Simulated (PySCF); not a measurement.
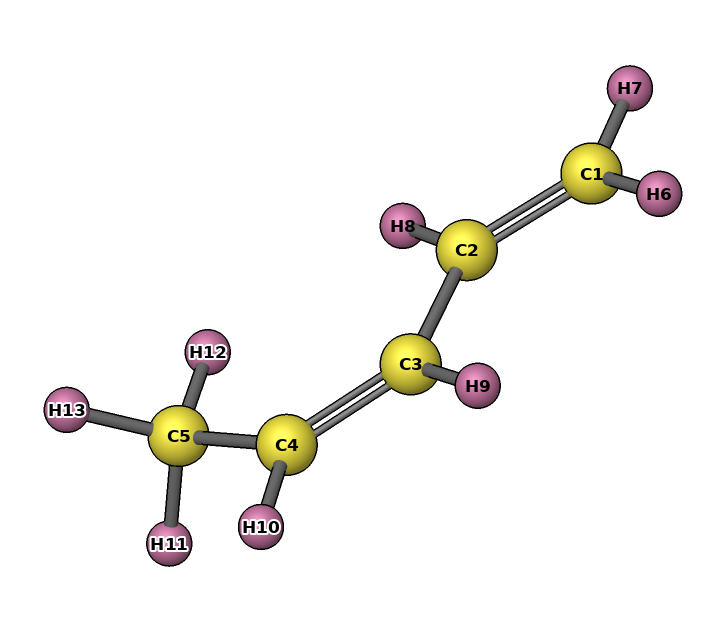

The questions are on isotropic NMR shieldings of the C atoms. The computed structure is the end point of a PBE0-D3(BJ)/def2-SVP optimisation. No frequency run is at hand to confirm it as a minimum. Method: GIAO ωB97X-D/pcSseg-2 NMR shielding, non-relativistic, gas phase (PySCF 2.14.0).

List the isotropic NMR shieldings of the C atoms.

```tsv
atom	σ (ppm)
C1	56.9
C2	39.4
C3	42.4
C4	43.2
C5	168.6
```

Timing: the wB97X-D/pcSseg-2 NMR shielding run behind this (13 atoms in its input) took 31 s of wall time on one thread (processor not recorded).
